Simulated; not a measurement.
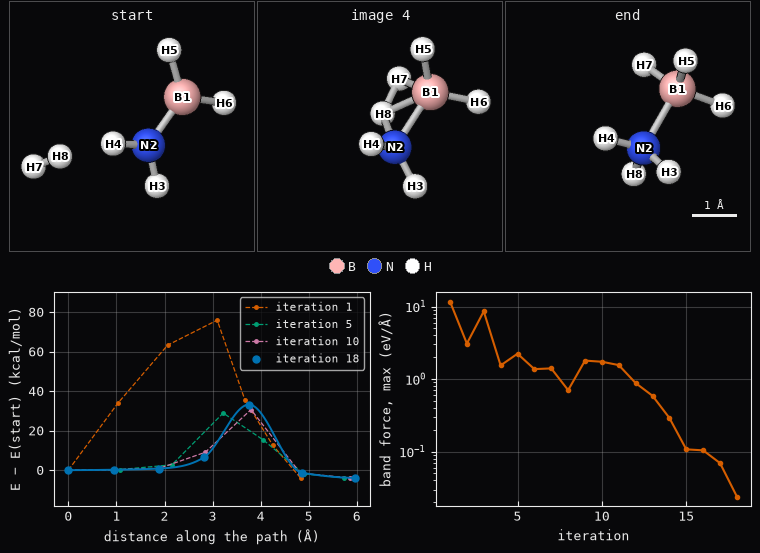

A search for the minimum-energy path of BNH$_{6}$, made up at the start of BNH₄ and H2 by the nudged elastic band. Images are numbered from 0 (start) to 6 (end). The plot follows the band through its iterations. The picture is a ball-and-stick view, seen from a free direction.

The calculation used RKS PBE0-D4/def2-SVP. Run with 5 movable images; climbing image; force threshold 0.03 eV/Å; iteration limit 60; starting path through a guess of the saddle point.

### Did the band converge, and can the barrier be trusted?

The result is final at these settings. The band converged in 18 iterations. The largest component of the band force went from 12 to 0.024 eV/Å. The climbing image converged on the top of the path. Its vibrational analysis gives one imaginary mode (1286i cm⁻¹), as a transition state must have. The first iteration put the highest image at 75.9 kcal/mol. Forward barrier 33.2 kcal/mol, backward barrier 37.1 kcal/mol, with image 4 at the top; the reaction energy is −3.9 kcal/mol.

Limits of the set-up: the start holds two separate molecules, 2.8 Å apart at their closest, whose relative position is a soft coordinate.

Wall times: PBE0-D4/def2-SVP vibrational analysis, 31 s; PBE0-D4/def2-SVP path search (8 atoms), 89 s. They ran on one thread of AMD EPYC 7R43 (Zen 3). Launch command: `dft run input.yaml --threads 1 --pin off --max-ram 2048MiB --backend cpu --events-out ev --progress --plain --runs-dir out`. Each time covers all that its run computed. The hosts were shared, and the program was a development build.
